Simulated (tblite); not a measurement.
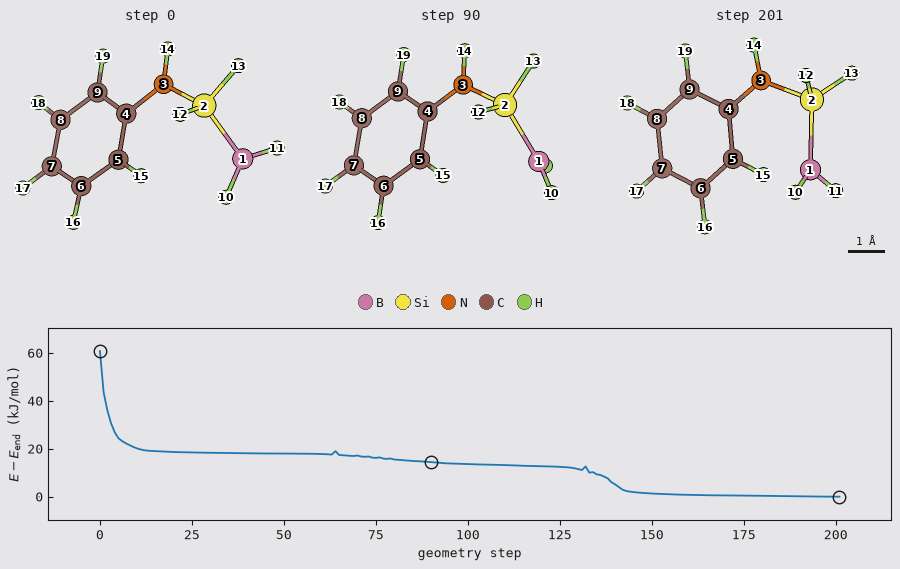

Frames of a relaxation of C₆H₁₀BNSi, marked on the history of the run. Style: ball-and-stick. Shown at a tilt.

Level of theory: tblite 0.8.0, GFN2-xTB geometry optimisation, gas phase. 

> What happens along the run?

H11 moves most after the best rigid fit: 1.67 Å. By element the largest moves are H 1.67 Å, B 1.01 Å, C 0.70 Å, Si 0.35 Å, N 0.19 Å. Near-neighbour distances that change, for instance: B1–H15 2.871 → 1.595 Å, N3–C4 1.430 → 1.365 Å, N3–H14 1.060 → 1.009 Å, Si2–N3 1.798 → 1.759 Å. Among the angles between lasting bonds that change: B1–Si2–H13 105.7° → 119.5°, N3–Si2–H12 112.1° → 103.2°, B1–Si2–N3 111.8° → 105.3°. Among other motions, torsion angles change about Si2–N3 by about 60°. After 201 geometry steps the energy has fallen by 60.8 kJ/mol. From step 0 to 90: H11 moves most (1.15 Å), energy −46.4 kJ/mol. From step 90 to 201: H10 moves most (1.65 Å), energy −14.4 kJ/mol.

```
step  E − E(0), kJ/mol
   0              0.00
   1            -17.20
   2            -24.66
   3            -30.07
   4            -33.85
   5            -36.36
   6            -37.56
   7            -38.49
   8            -39.25
   9            -39.99
  10            -40.59
  20            -42.15
  30            -42.47
  40            -42.68
  50            -42.80
  60            -42.97
  70            -43.61
  80            -45.29
  90            -46.38
 100            -47.25
 111            -47.62
 121            -48.12
 131            -49.67
 141            -56.73
 151            -59.56
 161            -60.08
 171            -60.28
 181            -60.46
 191            -60.64
 201            -60.79
```

The GFN2-xTB geometry optimisation behind this (19 atoms in its input) took 1.4 s on one thread of Arm Neoverse V2, with a peak memory of 0.18 GiB. The host was shared with other jobs.
